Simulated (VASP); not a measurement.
# Band structures of MoS₂ and WS₂

MoS₂ and WS₂ in single layers of one structure, both calculated in VASP with the PBE functional. They differ in one element alone, Mo and W, which stand in one column of the periodic table. Each panel has its zero at its own valence-band top.

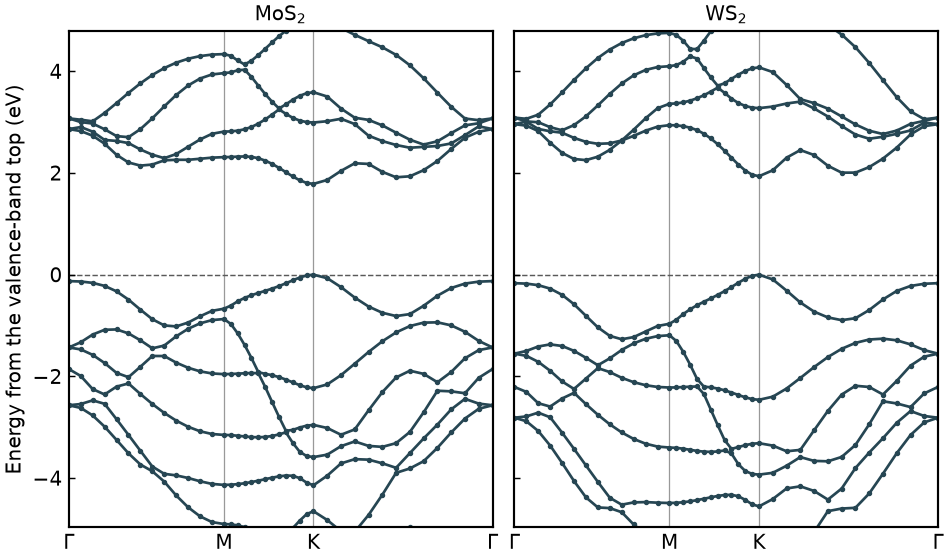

| compound | a (Å) | gap on the path (eV) | kind | valence top | conduction bottom |
| --- | --- | --- | --- | --- | --- |
| MoS₂ | 3.15 | 1.79 | direct | K | K |
| WS₂ | 3.15 | 1.94 | direct | K | K |

From MoS₂ to WS₂ the gap rises, from 1.79 to 1.94 eV. Both gaps are direct on this path. Spin–orbit coupling is left out, which matters most for the heaviest of them.

What the underlying runs cost (VASP, SCF and bands, PBE+D3(BJ), 3 atoms, k-mesh 12×12×1, cutoff 350 eV), all on 4 MPI ranks of Intel Xeon 6975P-C (Granite Rapids), shared host:

| formula | wall time |
| --- | --- |
| MoS2 | 8.8 s |
| WS2 | 9.6 s |
